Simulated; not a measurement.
# The crystal structure of BaTe

BaTe (space group F4̄3m, No. 216); a = 7.708 Å. Cell and atoms were relaxed with PBEsol.

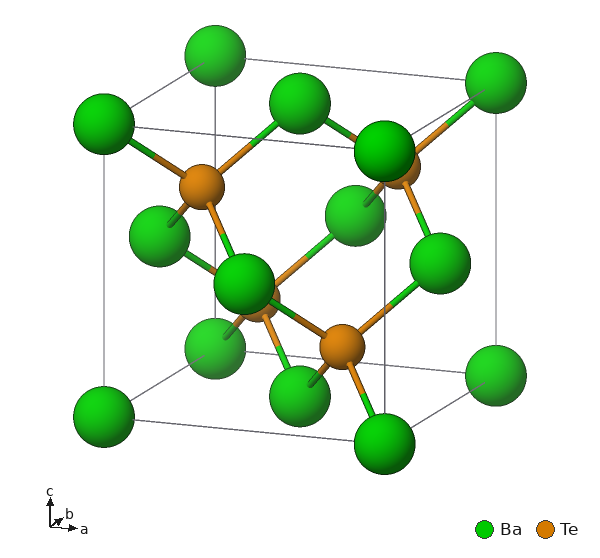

The picture shows more atoms than one cell owns: a corner is shared by eight cells, an edge by four and a face by two. That gives:

| element | place | drawn | share of each | atoms |
| --- | --- | --- | --- | --- |
| Ba | at a corner | 8 | 1/8 | 1 |
| Ba | on a face | 6 | 1/2 | 3 |
| Te | inside | 4 | 1 | 4 |

So the cell holds 4 Ba and 4 Te, which is four formula units of BaTe.

Its volume is 458.03 Å³ and the atoms in it weigh 1059.71 u, so the density is 1059.71 × 1.6605 / 458.03 = 3.84 g/cm³.

This arrangement was built for the calculation; it isn't taken from a measured crystal.

Cost of the run (cell relaxation, PBEsol, BaTe, 2 atoms, k-mesh 6×6×6, cutoff 1120 eV): 12 s of wall time on 4 threads of Intel Xeon Platinum 8488C (Sapphire Rapids), shared host.
